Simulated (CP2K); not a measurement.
**C2Cl2GeN2 (Ge(CN)2Cl2): PM6**

Aim: the energy difference between two shapes of C2Cl2GeN2 (Ge(CN)2Cl2) at PM6, from 2 runs. 

Program for the calculation: CP2K 2026.2.

3 further runs of the same task are left out: 2 that didn't finish, 1 set aside as unsound or not needed.

**1. The system as given**

C2Cl2GeN2 has 7 atoms, charge 0, and is taken as a singlet. SMILES: `N#[C][Ge]([Cl])([Cl])[C]#N`. Geometry: a GFN2-xTB relaxation, a rough one for these elements and not checked as a minimum.

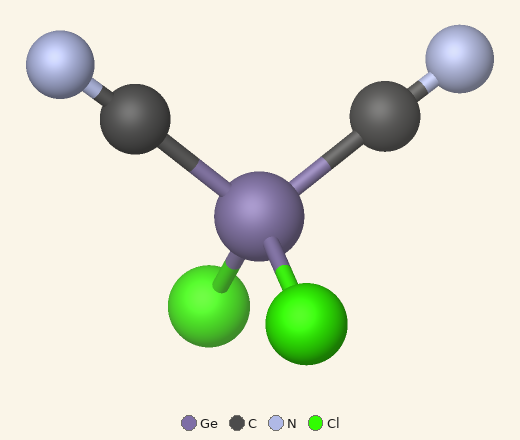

The structure, seen from a chosen angle (germanium purple, carbon dark grey, nitrogen light blue, chlorine green).

**2. A single-point energy at PM6**

Input file calc.inp:

```
&FORCE_EVAL
    METHOD Quickstep
    &DFT
        CHARGE 0
        MULTIPLICITY 1
        &QS
            METHOD PM6
            EPS_DEFAULT 1.0E-10
            &SE
                &COULOMB
                    CUTOFF [angstrom] 50
                    RC_RANGE [angstrom] 0
                &END COULOMB
                &EXCHANGE
                    CUTOFF [angstrom] 50
                    RC_RANGE [angstrom] 0
                &END EXCHANGE
            &END SE
        &END QS
        &POISSON
            PERIODIC NONE
            POISSON_SOLVER ANALYTIC
        &END POISSON
        &SCF
            SCF_GUESS ATOMIC
            EPS_SCF 1.0E-06
            MAX_SCF 80
            ADDED_MOS 4
            &DIAGONALIZATION
                ALGORITHM STANDARD
            &END DIAGONALIZATION
            &MIXING
                METHOD DIRECT_P_MIXING
                ALPHA 0.4
            &END MIXING
        &END SCF
        &PRINT
            &MOMENTS
                PERIODIC F
                REFERENCE COM
                MAX_MOMENT 1
            &END MOMENTS
            &MO ON
                ENERGIES T
                OCCUPATION_NUMBERS T
                NDIGITS 6
                &EACH
                    QS_SCF 0
                &END EACH
                ADD_LAST NUMERIC
            &END MO
            &HIRSHFELD OFF
            &END HIRSHFELD
        &END PRINT
    &END DFT
    &SUBSYS
        &CELL
            ABC [angstrom] 19.9 19.5 20
            PERIODIC NONE
        &END CELL
        &COORD
            Ge    -0.420870     0.004750    -0.308860
            C     -0.390060    -0.016460     1.638540
            N     -0.409730    -0.015300     2.780350
            C      1.438900    -0.008900    -0.888360
            N      2.523080    -0.018510    -1.246810
            Cl    -1.351210     1.766560    -0.957290
            Cl    -1.390120    -1.712140    -1.017570
        &END COORD
        &TOPOLOGY
            &CENTER_COORDINATES
            &END CENTER_COORDINATES
        &END TOPOLOGY
    &END SUBSYS
&END FORCE_EVAL
&GLOBAL
    PROJECT_NAME calc
    RUN_TYPE ENERGY
    PRINT_LEVEL MEDIUM
&END GLOBAL
```

Command:

```
OMP_NUM_THREADS=1 cp2k.psmp calc.inp > calc.out
```

The log of the run:

```text
CP2K| version string:                                       CP2K version 2026.2
[...]
 GLOBAL| Method name                                                        CP2K
[...]
 GLOBAL| Run type                                                         ENERGY
[...]
                             - Atoms:                                          7
[...]
                             - Spherical basis functions:                     38
[...]
 Number of electrons:                                                         36
[...]
     1 P_Mix/Diag. 0.40E+00    0.0     0.97039030       -37.5898720961 -3.76E+01
[...]
    16 DIIS/Diag.  0.54E-07    0.0     0.00000016       -43.8631144738 -3.56E-12
  *** SCF run converged in    16 steps ***
  Core-core repulsion energy [eV]:                           2443.38202097801013
  Core Hamiltonian energy [eV]:                             -1896.52132307473607
  Two-electron integral energy [eV]:                        -3480.87348598772405
  Electronic energy [eV]:                                   -3636.95806606859787
  Total energy [eV]:                                        -1193.57604509058820
  Atomic reference energy [eV]:                              1193.81400674082875
  Heat of formation [kcal/mol]:                                 5.48752645230644
[...]
 SE_DIPOLE| Moment [Debye]          1.60062356      -0.00595479       1.19299151
 SE_DIPOLE| Derivative [a.u.]       0.00000000       0.00000000       0.00000000
 ENERGY| Total FORCE_EVAL ( QS ) energy [hartree]            -43.863114473798021
[...]
```

It took 0.22 s on 1 thread of Arm Neoverse V2, shared host.

**3. The distorted shape at the same level**

Input file qs.inp:

```
&GLOBAL
    PROJECT qs
    RUN_TYPE ENERGY
    PRINT_LEVEL MEDIUM
&END GLOBAL

&FORCE_EVAL
    METHOD QS
    &DFT
        &QS
            METHOD PM6
            EPS_DEFAULT 1.0E-10
            &SE
                &COULOMB
                    CUTOFF [angstrom] 50
                    RC_RANGE [angstrom] 0
                &END COULOMB
                &EXCHANGE
                    CUTOFF [angstrom] 50
                    RC_RANGE [angstrom] 0
                &END EXCHANGE
            &END SE
        &END QS
        &POISSON
            PERIODIC NONE
            POISSON_SOLVER ANALYTIC
        &END POISSON
        &SCF
            SCF_GUESS ATOMIC
            EPS_SCF 1.0E-06
            MAX_SCF 80
            ADDED_MOS 4
            &DIAGONALIZATION
                ALGORITHM STANDARD
            &END DIAGONALIZATION
            &MIXING
                METHOD DIRECT_P_MIXING
                ALPHA 0.4
            &END MIXING
        &END SCF
        &PRINT
            &MOMENTS
                PERIODIC F
                REFERENCE COM
                MAX_MOMENT 1
            &END MOMENTS
            &MO ON
                ENERGIES T
                OCCUPATION_NUMBERS T
                NDIGITS 6
                &EACH
                    QS_SCF 0
                &END EACH
                ADD_LAST NUMERIC
            &END MO
            &HIRSHFELD OFF
            &END HIRSHFELD
        &END PRINT
    &END DFT
    &SUBSYS
        &CELL
            ABC 19.8 19.5 20.1
            PERIODIC NONE
        &END CELL
        &COORD
            Ge    -0.354534    -0.051781    -0.365532
            C     -0.381275     0.099664     1.662521
            N     -0.399463     0.002806     2.857041
            C      1.473115    -0.055512    -1.028342
            N      2.411856    -0.051478    -1.217475
            Cl    -1.414117     1.788655    -1.050058
            Cl    -1.357655    -1.738533    -0.965540
        &END COORD
        &TOPOLOGY
            &CENTER_COORDINATES
            &END CENTER_COORDINATES
        &END TOPOLOGY
    &END SUBSYS
&END FORCE_EVAL
```

Command:

```
OMP_NUM_THREADS=1 cp2k.psmp qs.inp > qs.out
```

The log of the run:

```text
CP2K| version string:                                       CP2K version 2026.2
[...]
 GLOBAL| Method name                                                        CP2K
[...]
 GLOBAL| Run type                                                         ENERGY
[...]
                             - Atoms:                                          7
[...]
                             - Spherical basis functions:                     38
[...]
 Number of electrons:                                                         36
[...]
     1 P_Mix/Diag. 0.40E+00    0.0     0.98127402       -37.2968568797 -3.73E+01
[...]
    16 DIIS/Diag.  0.13E-06    0.0     0.00000029       -43.7282410565 -6.12E-12
  *** SCF run converged in    16 steps ***
  Core-core repulsion energy [eV]:                           2443.08983176530091
  Core Hamiltonian energy [eV]:                             -1900.24759791925271
  Two-electron integral energy [eV]:                        -3465.49637321556156
  Electronic energy [eV]:                                   -3632.99578452703327
  Total energy [eV]:                                        -1189.90595276173258
  Atomic reference energy [eV]:                              1193.81400674082875
  Heat of formation [kcal/mol]:                                90.12187285493225
[...]
 SE_DIPOLE| Moment [Debye]          0.35050213       1.08478465       1.78734716
 SE_DIPOLE| Derivative [a.u.]       0.00000000       0.00000000       0.00000000
 ENERGY| Total FORCE_EVAL ( QS ) energy [hartree]            -43.728241056547269
[...]
```

It took 0.2 s on 1 thread of Arm Neoverse V2, shared host.

**4. Outcome**

At PM6:

| quantity | value |
| --- | --- |
| first shape: total energy | -43.86311 Eh |
| first shape: dipole moment | 2.00 D |
| first shape: HOMO energy | -11.87 eV |
| first shape: LUMO energy | -2.00 eV |
| first shape: HOMO–LUMO gap | 9.86 eV |
| first shape: heat of formation | 5.5 kcal/mol |
| distorted shape: total energy | -43.72824 Eh |
| distorted shape: dipole moment | 2.12 D |
| distorted shape: HOMO energy | -11.50 eV |
| distorted shape: LUMO energy | -2.12 eV |
| distorted shape: HOMO–LUMO gap | 9.38 eV |
| distorted shape: heat of formation | 90.1 kcal/mol |
| energy change with the atoms displaced | 3.670 eV |

**Reading.** With the atoms displaced the energy rises by 3.67 eV (85 kcal/mol). The first shape isn't relaxed at this level, so the change isn't measured from a minimum.
